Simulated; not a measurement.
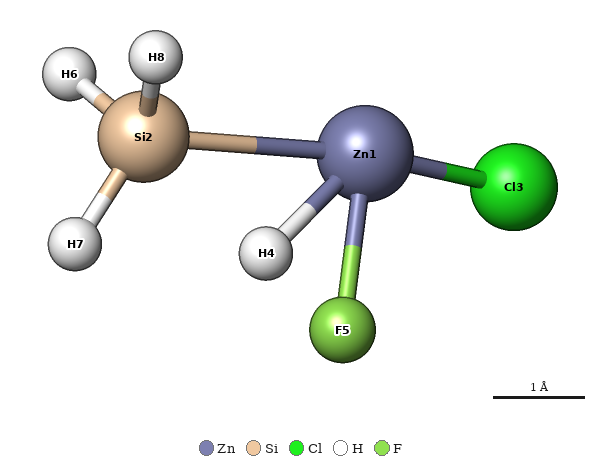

*The starting structure (ball-and-stick view, seen at a tilt; atoms are numbered from 1 in the order of the input). Sticks mark near contacts.*

Bond lengths as drawn: Cl–Zn 2.15 Å, F–Zn 2.13 Å, H–Si 1.46 to 1.47 Å, H–Zn 1.84 Å and Si–Zn 2.72 Å.

# Geometry relaxation of ZnSiH$_{4}$ClF

System: ZnSiH$_{4}$ClF.
Method: RHF/def2-SVP.

The input holds or restrains some coordinates. It belongs to a series of runs on one base structure; here: pulled along the bonds that form and break, towards end B. Figures and captions count atoms from 1; the log counts them from 0 in places.

## Input file
```yaml
crystal:
  periodic: [false, false, false]
  atoms:
    - { symbol: Zn, position_ang: [0.2158, -1.4462, -0.5811] }
    - { symbol: Si, position_ang: [0.2902, 0.8379, 0.9008] }
    - { symbol: Cl, position_ang: [0.4469, -2.9559, -2.0946] }
    - { symbol: H, position_ang: [-0.7256, 0.1292, -0.5074] }
    - { symbol: F, position_ang: [-1.371, -0.302, -1.4239] }
    - { symbol: H, position_ang: [1.7166, 1.1501, 0.9795] }
    - { symbol: H, position_ang: [-0.3918, 2.0681, 0.4795] }
    - { symbol: H, position_ang: [-0.1813, 0.5189, 2.2471] }
basis:
  gaussian: { orbitals: def2-SVP }
hamiltonian:
  xc: hf
relax:
  f_tol: 0.15
  max_steps: 25
  restrain:
    - { distance: [0, 4], at: 1.79, k: 30.0 }
    - { distance: [3, 1], at: 1.42, k: 30.0 }
    - { distance: [0, 1], at: 3.63, k: 30.0 }
    - { distance: [3, 4], at: 2.18, k: 30.0 }
```

Hardware: 2 threads of Arm Neoverse V2, 24 GiB of memory available, shared host.

Launch command:
```bash
dft run input.yaml --threads 2 --pin off --max-ram 3072MiB --backend cpu --events-out ev --progress --plain --runs-dir out
```

## What the program printed
```
The last accepted step is kept in [file] (removed where the run ends without a failure and the disk answers)
Engine: dft, aarch64-unknown-linux-gnu
Functional definition: HF
  exchange = exact_x
  correlation = 0
1018 factors; integrals over basis functions are off by at most 5.0e-4 eV
mean field evaluation 1: about -71492.5800 eV, gradient 3.4e1 eV
mean field evaluation 2: about -71492.7363 eV, gradient 3.4e1 eV
mean field evaluation 4: about -71495.7680 eV, gradient 2.8e0 eV
mean field evaluation 8: about -71495.8137 eV, gradient 2.7e-1 eV
mean field -71495.81405935 eV, -2627.4227050778 hartree, gradient 2.6e-5 eV, S^2 0.000000; 0 other end points of the search recorded, 0 dependent functions left out
the calculation of the forces begins
reference -71495.81405935 eV, -2627.4227050778 hartree; 37, 37 occupied and 64, 64 virtual orbitals, 1018 factors
relax step   1: F+E_penalty+E_count = -71495.81405935 eV  Δ(F+E_penalty+E_count) = +0.000e0 eV  max|allowed force component| = 2.598e0 eV/Å  E_restraint = 31.54223736 eV  max|allowed force component, restraints' pulls added| = 3.011e1 eV/Å  Δτ_max = 0.0000 Å  (40 SCF iters, accepted)
  distance Zn 0 - F 4 = 2.1301 Å
  distance H 3 - Si 1 = 1.8754 Å
  distance Zn 0 - Si 1 = 2.7237 Å
  distance H 3 - F 4 = 1.2010 Å
these checks for a lower state are left out or cut short: starts, cluster_reference, orbital_swaps, neighbouring_geometries, increment
1018 factors; integrals over basis functions are off by at most 5.1e-4 eV
mean field evaluation 16: about -71494.1832 eV, gradient 1.5e1 eV
mean field -71495.34451848 eV, -2627.4054497691 hartree, gradient 1.2e-5 eV, S^2 0.000000; 0 other end points of the search recorded, 0 dependent functions left out
[... from here on the field's lines of each further geometry are left out, up to the last ...]
relax step   2: F+E_penalty+E_count = -71495.34451848 eV  Δ(F+E_penalty+E_count) = +4.695e-1 eV  max|allowed force component| = 3.007e0 eV/Å  E_restraint = 16.52896747 eV  max|allowed force component, restraints' pulls added| = 2.379e1 eV/Å  Δτ_max = 0.1948 Å  (37 SCF iters, accepted)
relax step   3: F+E_penalty+E_count = -71495.58697902 eV  Δ(F+E_penalty+E_count) = -2.425e-1 eV  max|allowed force component| = 4.129e0 eV/Å  E_restraint = 7.03329226 eV  max|allowed force component, restraints' pulls added| = 1.433e1 eV/Å  Δτ_max = 0.1941 Å  (37 SCF iters, accepted)
relax step   4: F+E_penalty+E_count = -71496.29650236 eV  Δ(F+E_penalty+E_count) = -7.095e-1 eV  max|allowed force component| = 2.968e0 eV/Å  E_restraint = 1.32199746 eV  max|allowed force component, restraints' pulls added| = 4.527e0 eV/Å  Δτ_max = 0.1988 Å  (37 SCF iters, accepted)
relax step   5: F+E_penalty+E_count = -71497.17342863 eV  Δ(F+E_penalty+E_count) = -8.769e-1 eV  max|allowed force component| = 1.605e0 eV/Å  E_restraint = 0.09628624 eV  max|allowed force component, restraints' pulls added| = 1.723e0 eV/Å  Δτ_max = 0.1947 Å  (37 SCF iters, accepted)
relax step   6: F+E_penalty+E_count = -71497.75998700 eV  Δ(F+E_penalty+E_count) = -5.866e-1 eV  max|allowed force component| = 9.447e-1 eV/Å  E_restraint = 0.02965387 eV  max|allowed force component, restraints' pulls added| = 8.743e-1 eV/Å  Δτ_max = 0.1945 Å  (37 SCF iters, accepted)
relax step   7: F+E_penalty+E_count = -71497.96348010 eV  Δ(F+E_penalty+E_count) = -2.035e-1 eV  max|allowed force component| = 7.360e-1 eV/Å  E_restraint = 0.03146309 eV  max|allowed force component, restraints' pulls added| = 6.915e-1 eV/Å  Δτ_max = 0.1949 Å  (37 SCF iters, accepted)
relax step   8: F+E_penalty+E_count = -71498.04141079 eV  Δ(F+E_penalty+E_count) = -7.793e-2 eV  max|allowed force component| = 6.816e-1 eV/Å  E_restraint = 0.02004684 eV  max|allowed force component, restraints' pulls added| = 2.893e-1 eV/Å  Δτ_max = 0.2000 Å  (38 SCF iters, accepted)
relax step   9: F+E_penalty+E_count = -71498.07843972 eV  Δ(F+E_penalty+E_count) = -3.703e-2 eV  max|allowed force component| = 6.554e-1 eV/Å  E_restraint = 0.01764671 eV  max|allowed force component, restraints' pulls added| = 1.935e-1 eV/Å  Δτ_max = 0.1950 Å  (38 SCF iters, accepted)
relax step  10: F+E_penalty+E_count = -71498.08390835 eV  Δ(F+E_penalty+E_count) = -5.469e-3 eV  max|allowed force component| = 5.658e-1 eV/Å  E_restraint = 0.01727497 eV  max|allowed force component, restraints' pulls added| = 2.499e-1 eV/Å  Δτ_max = 0.1311 Å  (38 SCF iters, accepted)
the calculation of the forces begins
reference -71498.08975380 eV, -2627.5063353062 hartree; 37, 37 occupied and 64, 64 virtual orbitals, 1018 factors
relax step  11: F+E_penalty+E_count = -71498.08975380 eV  Δ(F+E_penalty+E_count) = -5.845e-3 eV  max|allowed force component| = 6.319e-1 eV/Å  E_restraint = 0.01710037 eV  max|allowed force component, restraints' pulls added| = 9.920e-2 eV/Å  Δτ_max = 0.0675 Å  (38 SCF iters, accepted)
  distance Zn 0 - F 4 = 1.7754 Å
  distance H 3 - Si 1 = 1.4460 Å
  distance Zn 0 - Si 1 = 3.6321 Å
  distance H 3 - F 4 = 2.1957 Å
1018 factors; integrals over basis functions are off by at most 6.2e-4 eV
mean field evaluation 128: about -71498.0898 eV, gradient 9.9e-6 eV
```

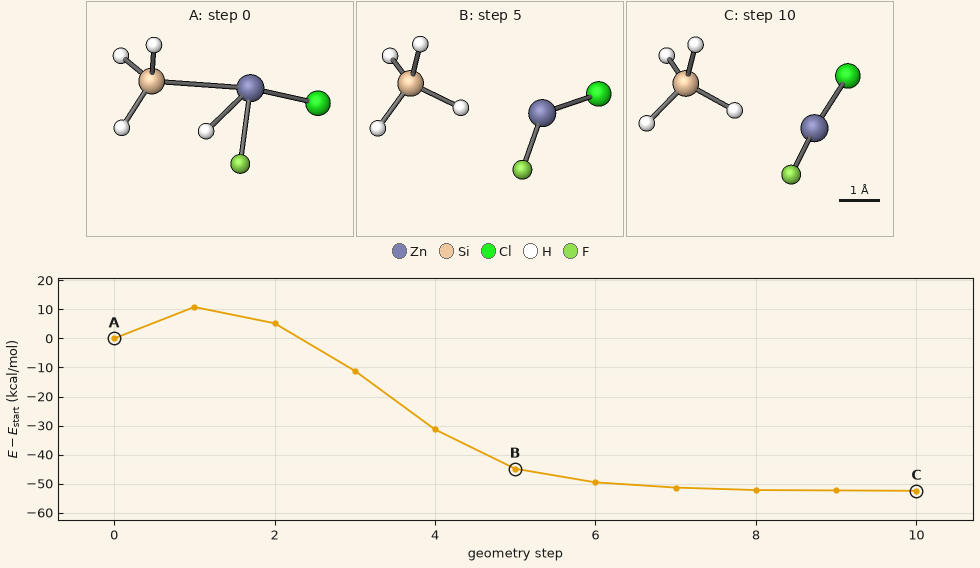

*Frames of the restrained relaxation (ball-and-stick view, seen at a tilt) above the curves, on which the letters mark them (the first geometry is step 0 here and step 1 in the log).*

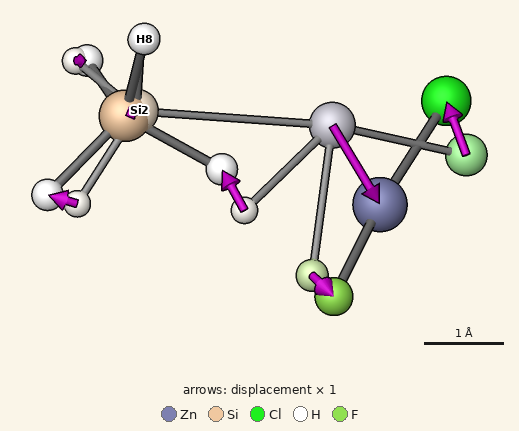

*Start (faint) and end (solid) with the displacements as pink arrows, at true length (ball-and-stick view, seen at a tilt). The two geometries are laid on each other by the best rigid fit.*

The largest move after the best rigid fit is that of Zn1, 1.18 Å. By element the largest moves are Zn 1.18 Å, Cl 0.76 Å, H 0.62 Å, F 0.49 Å, Si 0.17 Å. Distances before and after: Zn1–Si2 2.724 → 3.632 Å, Si2–H4 1.875 → 1.446 Å, Zn1–H4 1.837 → 2.231 Å, Zn1–F5 2.130 → 1.775 Å. New bonds form: Si2–H4 (1.88 → 1.45 Å). Among the angles that change: Cl3–Zn1–F5 100.3° → 175.6°, H6–Si2–H7 106.8° → 110.3°, H7–Si2–H8 107.3° → 110.6°. The energy falls by 52.5 kcal/mol in 10 geometry steps. The largest force component goes from 2.6 to 0.63 eV/Å. (Atoms are counted from 1 in the order of the input.)

```
mean field -71498.08975380 eV, -2627.5063353062 hartree, gradient 1.1e-5 eV, S^2 0.000000; 1 other end points of the search recorded, 0 dependent functions left out
the calculation of the forces begins
reference -71498.08975380 eV, -2627.5063353062 hartree; 37, 37 occupied and 64, 64 virtual orbitals, 1018 factors
Total energy: -71498.08975380 eV, -2627.5063353062 hartree
Atom 0 at    -0.482542    -1.570734    -1.517091 Å, force    -0.446387     0.278963    -0.065776 eV/Å
Atom 1 at     0.254789     1.008294     0.931829 Å, force     0.297774     0.522653     0.631884 eV/Å
Atom 2 at     1.055190    -3.035842    -1.613587 Å, force     0.047952    -0.037410     0.002751 eV/Å
Atom 3 at    -0.256292     0.147302    -0.111483 Å, force     0.048378    -0.310895    -0.250124 eV/Å
Atom 4 at    -1.838404    -0.424573    -1.522427 Å, force     0.051261    -0.445237    -0.296638 eV/Å
Atom 5 at     1.734784     1.024420     0.879535 Å, force    -0.008532    -0.002304    -0.007709 eV/Å
Atom 6 at    -0.280277     2.367476     0.709025 Å, force     0.009283    -0.001777     0.009628 eV/Å
Atom 7 at    -0.187449     0.483757     2.244099 Å, force     0.000270    -0.003993    -0.024016 eV/Å
Dipole moment:     0.081887     0.105068     0.118742 e Å
```

## Trajectory as extended XYZ (Å, eV, eV/Å), 11 frames, from step=1 to step=11
```
8
Properties=species:S:1:pos:R:3:forces:R:3 step=1 energy=-71495.81406
Zn    0.2158   -1.4462   -0.5811   -0.3943   0.3659  -0.6474
Si    0.2902    0.8379    0.9008    0.1969  -0.2002   0.2577
Cl    0.4469   -2.9559   -2.0946    0.3467  -0.2879   0.3143
H    -0.7256    0.1292   -0.5074   -1.9685  -0.7952  -2.5604
F    -1.3710   -0.3020   -1.4239    1.7365   1.0156   2.5983
H     1.7166    1.1501    0.9795    0.4496  -0.0705  -0.1084
H    -0.3918    2.0681    0.4795   -0.2168   0.1826  -0.2229
H    -0.1813    0.5189    2.2471   -0.1502  -0.2103   0.3687
8
Properties=species:S:1:pos:R:3:forces:R:3 step=2 energy=-71495.34452
Zn    0.1476   -1.5454   -0.7053   -2.1239   3.0068   0.1971
Si    0.2600    0.9459    0.9402    0.1829  -1.4862  -0.5133
Cl    0.4518   -2.9763   -2.1095    0.8911  -2.0469  -1.1989
H    -0.6201    0.2011   -0.3603    0.7032  -0.5603   0.2903
F    -1.3709   -0.3811   -1.4722    1.1554  -0.3969   1.2010
H     1.7190    1.1509    0.9788    0.1395  -0.1695  -0.2302
H    -0.4027    2.0871    0.4733   -0.7297   1.8298  -0.2279
H    -0.1849    0.5180    2.2549   -0.2185  -0.1767   0.4818
8
Properties=species:S:1:pos:R:3:forces:R:3 step=3 energy=-71495.58698
Zn    0.0739   -1.5886   -0.7967   -3.0758   4.1292   0.5376
Si    0.2455    1.0166    0.9718    0.4331  -1.8583  -0.4832
Cl    0.4630   -3.0018   -2.1256    1.4192  -3.1155  -1.9924
H    -0.5193    0.2784   -0.2135    1.3939  -0.6894   0.9561
F    -1.3850   -0.4804   -1.5446    1.0989  -0.9566   0.8937
H     1.7194    1.1486    0.9759   -0.0299  -0.1755  -0.2554
H    -0.4106    2.1110    0.4725   -0.9962   2.7966  -0.2193
H    -0.1871    0.5163    2.2600   -0.2433  -0.1304   0.5629
8
Properties=species:S:1:pos:R:3:forces:R:3 step=4 energy=-71496.29650
Zn   -0.0463   -1.6316   -0.9141   -2.2386   2.9675   0.4101
Si    0.2430    1.1106    1.0290    0.7709  -1.6991  -0.1888
Cl    0.5042   -3.0829   -2.1746    1.5524  -2.7316  -1.4708
H    -0.4132    0.3530   -0.0629    0.7788  -1.3065   0.0120
F    -1.3895   -0.5888   -1.6025    0.2616  -0.2354   0.6189
H     1.7209    1.1455    0.9707   -0.0594   0.0575  -0.0821
H    -0.4267    2.1790    0.4785   -0.8537   2.8375   0.0239
H    -0.1926    0.5153    2.2757   -0.2121   0.1100   0.6768
8
Properties=species:S:1:pos:R:3:forces:R:3 step=5 energy=-71497.17343
Zn   -0.1724   -1.6808   -1.0474   -0.7792   0.6469  -0.6304
Si    0.2402    1.1624    1.0552    0.3758  -0.9646  -0.2682
Cl    0.6160   -3.2347   -2.2235    0.7457  -0.8219   0.0241
H    -0.3244    0.3259    0.0052    0.3535  -1.0694  -0.3045
F    -1.4542   -0.5925   -1.6160   -0.2867   0.1482   0.2761
H     1.7161    1.1615    0.9744    0.0011   0.1918   0.0501
H    -0.4249    2.3084    0.5443   -0.2946   1.6046   0.3548
H    -0.1966    0.5498    2.3076   -0.1156   0.2646   0.4978
8
Properties=species:S:1:pos:R:3:forces:R:3 step=6 energy=-71497.75999
Zn   -0.2609   -1.6821   -1.2206   -0.6233   0.1260  -0.9447
Si    0.2280    1.1350    1.0228    0.2222   0.1886   0.2811
Cl    0.7398   -3.3351   -2.1680    0.1818   0.0625   0.4163
H    -0.2445    0.2138    0.0063    0.1338  -0.6116  -0.2731
F    -1.5732   -0.5303   -1.5973    0.1389  -0.2785   0.2138
H     1.7071    1.1891    0.9827   -0.0121   0.0835  -0.0050
H    -0.3994    2.4033    0.6397    0.0181   0.2948   0.2219
H    -0.1973    0.6062    2.3344   -0.0594   0.1347   0.0897
8
Properties=species:S:1:pos:R:3:forces:R:3 step=7 energy=-71497.96348
Zn   -0.3071   -1.6177   -1.3986   -0.4550  -0.2193  -0.6266
Si    0.2267    1.0970    0.9939    0.3408   0.6011   0.7360
Cl    0.8315   -3.3535   -2.0356   -0.1194   0.4695   0.3459
H    -0.2019    0.1445    0.0006    0.0402  -0.5440  -0.3667
F    -1.6699   -0.4732   -1.5300    0.2414  -0.3782  -0.0505
H     1.7067    1.1836    0.9705   -0.0267   0.0160  -0.0145
H    -0.3779    2.4024    0.6733   -0.0068   0.0361   0.0055
H    -0.2083    0.6169    2.3258   -0.0146   0.0187  -0.0290
8
Properties=species:S:1:pos:R:3:forces:R:3 step=8 energy=-71498.04141
Zn   -0.3774   -1.5906   -1.4528   -0.3901  -0.0384  -0.3631
Si    0.2365    1.0614    0.9745    0.3130   0.5992   0.6816
Cl    0.9198   -3.2497   -1.8892   -0.0826   0.2636   0.1774
H    -0.2160    0.1213   -0.0210    0.0491  -0.4854  -0.3255
F    -1.7271   -0.4343   -1.5212    0.1250  -0.3762  -0.1683
H     1.7161    1.1310    0.9369   -0.0118   0.0109  -0.0040
H    -0.3527    2.3790    0.6675    0.0036   0.0148   0.0089
H    -0.1992    0.5819    2.3052   -0.0062   0.0114  -0.0070
8
Properties=species:S:1:pos:R:3:forces:R:3 step=9 energy=-71498.07844
Zn   -0.4379   -1.5640   -1.5084   -0.2655  -0.0114  -0.1634
Si    0.2452    1.0256    0.9533    0.2728   0.6077   0.6554
Cl    0.9948   -3.1429   -1.7443   -0.1130   0.1935   0.0651
H    -0.2277    0.0979   -0.0494    0.0744  -0.3736  -0.2331
F    -1.7827   -0.4076   -1.5126    0.0198  -0.3619  -0.2762
H     1.7245    1.0831    0.9090   -0.0052  -0.0063  -0.0101
H    -0.3265    2.3589    0.6655    0.0157  -0.0460   0.0015
H    -0.1899    0.5491    2.2867    0.0010  -0.0021  -0.0392
8
Properties=species:S:1:pos:R:3:forces:R:3 step=10 energy=-71498.08391
Zn   -0.4853   -1.5616   -1.5223   -0.1467   0.0211  -0.0865
Si    0.2526    1.0064    0.9413    0.3083   0.5185   0.5658
Cl    1.0463   -3.0635   -1.6536   -0.2046   0.2011   0.0230
H    -0.2363    0.0976   -0.0704    0.0681  -0.3580  -0.2338
F    -1.8156   -0.3886   -1.5156   -0.0078  -0.4118  -0.3141
H     1.7316    1.0486    0.8882    0.0007  -0.0018   0.0051
H    -0.3076    2.3426    0.6670   -0.0102   0.0481   0.0024
H    -0.1859    0.5186    2.2653   -0.0076  -0.0172   0.0382
8
Properties=species:S:1:pos:R:3:forces:R:3 step=11 energy=-71498.08975
Zn   -0.4825   -1.5707   -1.5171   -0.4464   0.2790  -0.0658
Si    0.2548    1.0083    0.9318    0.2978   0.5227   0.6319
Cl    1.0552   -3.0358   -1.6136    0.0480  -0.0374   0.0028
H    -0.2563    0.1473   -0.1115    0.0484  -0.3109  -0.2501
F    -1.8384   -0.4246   -1.5224    0.0513  -0.4452  -0.2966
H     1.7348    1.0244    0.8795   -0.0085  -0.0023  -0.0077
H    -0.2803    2.3675    0.7090    0.0093  -0.0018   0.0096
H    -0.1874    0.4838    2.2441    0.0003  -0.0040  -0.0240
```

## Results in brief

- outcome: converged under the restraints of the input
- total energy: −71498.0898 eV
- mean-field energy: −71498.0898 eV
- largest force (length of the vector) at the end, held atoms and coordinates included: 0.872 eV/Å
- wall time: 15 s (CPU time 28 s)
- peak memory: 0.21 GiB
